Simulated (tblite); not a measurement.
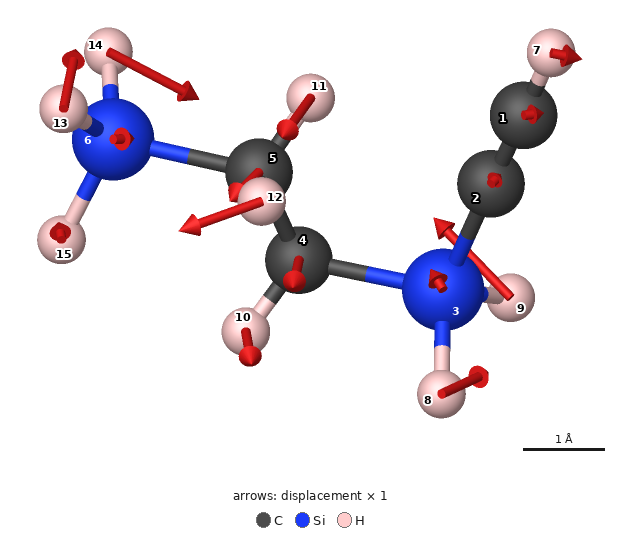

This is a relaxation of C4H9Si2 (multiplicity 2). The starting structure is drawn; red arrows show the displacements, at their true length. The two geometries are superimposed by the best rigid fit.

Style: ball-and-stick. Shown at a tilt.

These are results of GFN2-xTB geometry optimisation, gas phase (tblite), not measurements. 

Question: Which element moves most?

Answer: Hydrogen: up to 1.41 Å, against 1.00 Å for carbon.

Question: What happened in the run?

Answer: After 115 geometry steps the energy has fallen by 14.8 kcal/mol. The largest move after the best rigid fit is that of H9, 1.41 Å. Largest moves by element: H 1.41 Å, C 1.00 Å, Si 0.40 Å. Among the contacts that change: C5–Si6 1.887 → 1.932 Å, C4–C5 1.503 → 1.460 Å, C5–H11 1.118 → 1.090 Å, C2–Si3 1.828 → 1.856 Å. Bond angles that change, for instance: Si3–C4–C5 108.6° → 123.5°, C2–Si3–H9 111.8° → 106.0°, Si3–C4–H10 114.9° → 120.3°. Among other motions, groups turn about C5–Si6 by about 30°. Cost: 0.78 s on 1 thread of Arm Neoverse V1, on a shared host.
